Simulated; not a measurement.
# Adsorbates on Co(0001) at a quarter monolayer

Which adsorbates raise and which lower the work function of Co(0001), and does electronegativity tell?

Set-up. Plane waves with PAW datasets (the program's set soft_2), PBE; unreconstructed slabs of 4 layers at the tabulated experimental lattice constant with the lower two held, one adsorbate in a 2×2 cell relaxed from the site named, 6×6 k-points (12×12 for the clean 1×1 cell), 18 Å of vacuum, dipole correction. The dipole per adsorbate is the change of the cell's dipole; electronegativities are Pauling's.

Results:

```tsv
system	starting site	electronegativity, adsorbate less metal	clean (eV)	covered (eV)	change (eV)	dipole per adsorbate (D)
Cs/Co(0001)	fcc	−1.09	4.93	1.85	−3.07	+1.77
K/Co(0001)	fcc	−1.06	4.93	2.06	−2.87	+1.65
Li/Co(0001)	fcc	−0.90	4.93	2.07	−2.85	+1.64
Ba/Co(0001)	fcc	−0.99	4.93	2.40	−2.53	+1.46
La/Co(0001)	fcc	−0.78	4.93	2.46	−2.47	+1.42
Y/Co(0001)	fcc	−0.66	4.93	2.49	−2.44	+1.41
Ca/Co(0001)	fcc	−0.88	4.93	2.50	−2.42	+1.40
Mg/Co(0001)	fcc	−0.57	4.93	3.00	−1.93	+1.11
Br/Co(0001)	fcc	+1.08	4.93	4.69	−0.24	+0.13
Si/Co(0001)	fcc	+0.02	4.93	4.83	−0.09	+0.06
H/Co(0001)	fcc	+0.32	4.93	4.91	−0.01	0.00
P/Co(0001)	fcc	+0.31	4.93	5.24	+0.31	−0.18
O/Co(0001)	fcc	+1.56	4.93	5.48	+0.56	−0.33
C/Co(0001)	fcc	+0.67	4.93	5.55	+0.62	−0.37
```

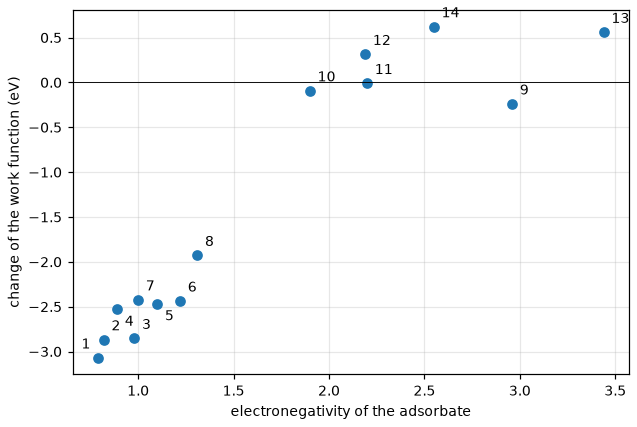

Change of the work function at 0.25 ML.

**Answer.** The change runs from −3.07 eV (Cs/Co(0001)) to +0.62 eV (C/Co(0001)); falls of over 0.15 eV: 9, rises: 3, in between: 2. Over all rows it follows the electronegativity of the adsorbate closely (correlation 0.92); among the 6 adsorbates with an electronegativity over 1.8 alone the correlation is 0.35. Of the 5 adsorbates whose electronegativity passes the metal's by 0.25 or more, 3 raise it by over 0.15 eV. A positive dipole has its positive end outwards. Worked for Cs/Co(0001): +1.77 D is +0.369 e·Å, one in 21.8 Å², and the Helmholtz step −180.95 V·Å × p/A is −3.05 eV against a change of −3.07 eV; what is left is a shift on the thin slab's other side.

Caveats: One starting site was run; real layers may sit elsewhere, sink into the surface or rebuild it. Changes under about 0.15 eV are within the error of slabs this thin. Only Co was run with spin. The table is a selection: not every member that was run is listed.

Measured cost of this study's runs, whether or not they are used above (PBE, spin-polarised, cutoff 420 eV), on shared hosts:

| run | formula | atoms | k-mesh | hardware | runs | wall time |
| --- | --- | --- | --- | --- | --- | --- |
| relaxation of atoms | various | 4 to 37 | 4×4×1 to 12×12×1 | 4 threads of Arm Neoverse V1 | 24 | 34 s to 59 min each |
| relaxation of atoms and DOS | various | 17 to 18 | 6×6×1 | 4 threads of Arm Neoverse V1 | 14 | 5.2 to 20 min each |
| relaxation of atoms | Co; YCo36 | 4 to 37 | 4×4×1 to 12×12×1 | 4 threads of AMD EPYC 9R45 (Zen 5) | 2 | 9.8 s to 11 min each |
| relaxation of atoms and DOS | YCo16 | 17 | 6×6×1 | 4 threads of AMD EPYC 9R45 (Zen 5) | 1 | 2.9 min |
| relaxation of atoms | Co; Co36Br; Co4Br | 4 to 37 | 4×4×1 to 12×12×1 | 4 threads of Intel Xeon Platinum 8375C at 2.90GHz (Ice Lake) | 3 | 37 s to 12 min each |
| relaxation of atoms and DOS | Co16Br; Co8Br | 17 to 18 | 6×6×1 | 4 threads of Intel Xeon Platinum 8375C at 2.90GHz (Ice Lake) | 2 | 3.5 to 26 min each |
| relaxation of atoms | Co; Co36H; Co4H | 4 to 37 | 4×4×1 to 12×12×1 | 4 threads of Arm Neoverse V2 | 3 | 29 s to 17 min each |
| relaxation of atoms and DOS | Co16H; Co8H | 17 to 18 | 6×6×1 | 4 threads of Arm Neoverse V2 | 2 | 4.1 to 9.3 min each |
| relaxation of atoms | Co; Co36O; Co4O | 4 to 37 | 4×4×1 to 12×12×1 | 4 threads of Arm Neoverse N1 | 3 | 61 s to 43 min each |
| relaxation of atoms and DOS | Co16O; Co8O | 17 to 18 | 6×6×1 | 4 threads of Arm Neoverse N1 | 2 | 11 to 27 min each |

[Logs are printed without paths, hosts, clocks, repeated set-up lines and the standing remarks that a program may print on its own settings, such as how far it seeks lower states.]
